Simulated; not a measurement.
# Calculations on SiH3Br and related structures

## 1. Relaxation

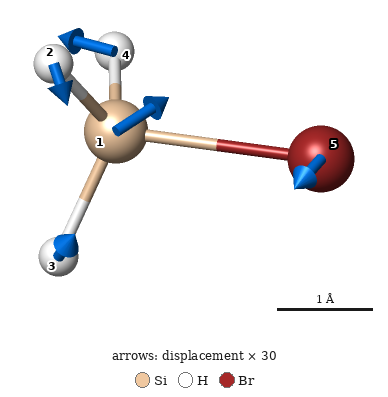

A relaxation of SiH3Br. The starting structure is drawn; blue arrows show the displacements, 30 times their true length. The two geometries are superimposed by the best rigid fit.

A ball-and-stick model, seen from a free direction.

It is one of the separated products of a reaction.

These are results of an electronic-structure code, RKS PBE0-D4/def2-TZVP, not measurements.

Input file:
```yaml
crystal:
  periodic: [false, false, false]
  atoms:
    - {symbol: Si, position_ang: [-0.531339, 0.131257, -1.135869]}
    - {symbol: H, position_ang: [-1.475188, -0.575406, -0.245695]}
    - {symbol: H, position_ang: [0.693046, -0.648376, -1.402628]}
    - {symbol: H, position_ang: [-1.205265, 0.493133, -2.405847]}
    - {symbol: Br, position_ang: [0.042483, 2.068152, -0.175333]}
basis:
  gaussian: {orbitals: def2-TZVP}
hamiltonian: {xc: pbe0, dispersion: d4}
relax: {f_tol: 0.005, max_steps: 200}
```

Command:
```bash
dft run in.yaml --threads 4 --pin off --events-out ev --progress --plain --max-ram 9574MiB
```

What did the optimiser do to the structure, and how much energy did it gain?

The energy falls by 0.19 kcal/mol in 3 geometry steps. The largest force component goes from 0.47 to 0.0025 eV/Å. The atom that moves furthest after the best rigid fit is Si1 (0.026 Å). Largest moves by element: Si 0.026 Å, H 0.025 Å, Br 0.020 Å. Among the contacts that change: Si1–Br5 2.237 → 2.219 Å. Among the angles between lasting bonds that change: H4–Si1–Br5 105.8° → 108.4°, H2–Si1–H3 112.7° → 110.5°. Cost: 4.5 s on 4 threads of Arm Neoverse V1, on a shared host.

## 2. Relaxation

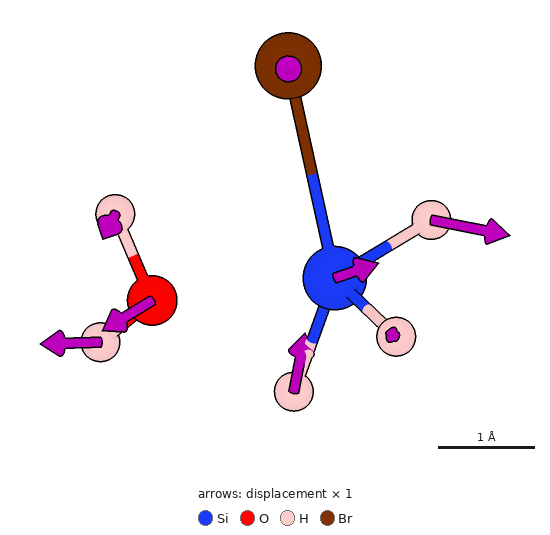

A relaxation of SiH$_{5}$OBr (started from a transition state, displaced along its imaginary mode). The starting structure is drawn; purple arrows show the displacements, at their true length. The two geometries are superimposed by the best rigid fit.

A ball-and-stick model, seen at a tilt.

Level of theory: RKS PBE0-D4/def2-TZVP. Set-up: force threshold 0.005 eV/Å; at most 200 steps.

What happened in the run?

The energy falls by 17.6 kcal/mol in 17 accepted moves (19 points after the start). Largest force component: 1.1 eV/Å at the start, 0.0013 eV/Å at the end. The line search rejected the trial steps at points 9, 14 of the run, counted from 0. The largest move after the best rigid fit is that of an H atom, 0.89 Å. Largest moves by element: H 0.89 Å, O 0.71 Å, Br 0.60 Å, Si 0.53 Å. Near-neighbour distances that change, for instance: O–Si 2.010 → 3.191 Å, Br–O 2.829 → 3.433 Å, Br–Si 2.385 → 2.237 Å, H–Si 1.533 → 1.477 Å. Bond angles that change, for instance: H–Si–Br 147.0° → 108.6°, H–Si–Br 87.9° → 105.8°, H–Si–H 97.5° → 110.0°. Cost: 42 s on 4 threads of Arm Neoverse V1, on a shared host.

## 3. Reaction

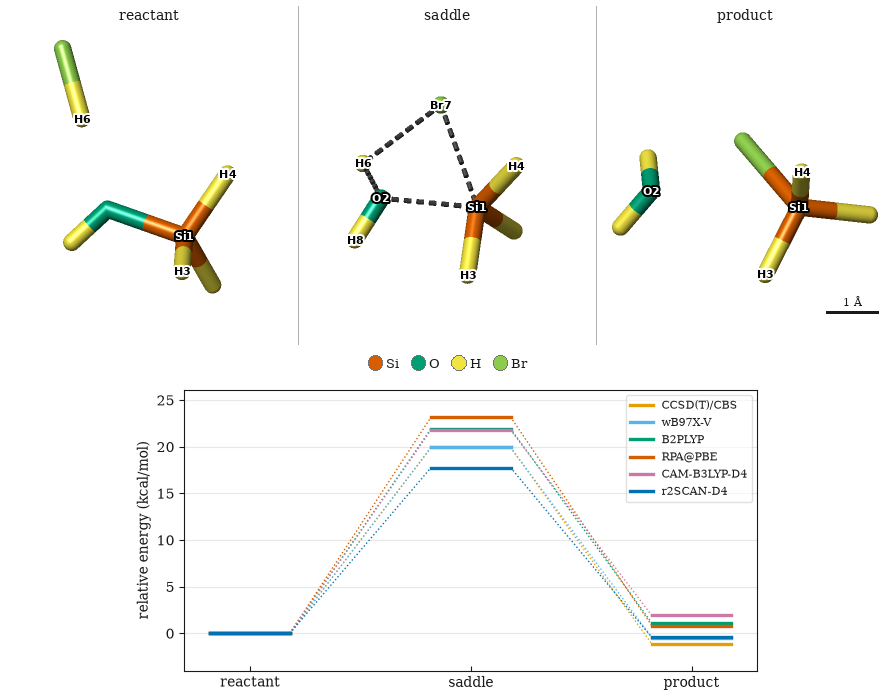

A reaction step of SiH₅OBr, with its energy diagram. Style: stick. Shown at a tilt. Dashed sticks mark bonds that form or break.

Stationary points at PBE0-D4/def2-TZVP, single-point energies with CCSD(T)/CBS, wB97X-V, B2PLYP, RPA@PBE, CAM-B3LYP-D4, r2SCAN-D4 (def2-TZVPP where no basis is named). The energies are electronic, without zero-point or thermal terms, and both ends are the minima reached downhill from the saddle, with any fragments still in contact. CCSD(T)/CBS stands for a frozen-core estimate: MP2 correlation extrapolated from def2-TZVPP and def2-QZVPP, CCSD(T) minus MP2 from the smaller set.

Describe the step and its energetics.

Answer. Counted by bonded pieces, the reactant holds HBr + SiH₄O and the product holds H₂O + SiH₃Br. From the reactant over the saddle to the product, bonds form: Br–Si (4.50 → 2.51 → 2.24 Å), H–O (1.87 → 0.99 → 0.96 Å). Bonds break: O–Si (1.66 → 1.93 → 3.19 Å), Br–H (1.44 → 2.22 → 2.79 Å). The saddle has one imaginary mode, 199i cm⁻¹. With CCSD(T)/CBS the barrier is 19.9 kcal/mol from the reactant and 21.1 kcal/mol from the product, and the product lies 1.1 kcal/mol below the reactant.

```tsv
level	barrier from the reactant (kcal/mol)	barrier from the product (kcal/mol)	the product less the reactant (kcal/mol)
CCSD(T)/CBS	19.9	21.1	−1.1
wB97X-V	19.9	20.4	−0.5
B2PLYP	21.9	20.8	1.1
RPA@PBE	23.2	22.4	0.8
CAM-B3LYP-D4	21.8	19.9	1.9
r2SCAN-D4	17.8	18.2	−0.4
```

Against CCSD(T)/CBS, wB97X-V comes closest on the barrier from the reactant (0.0 kcal/mol) and RPA@PBE misses most (+3.2 kcal/mol).
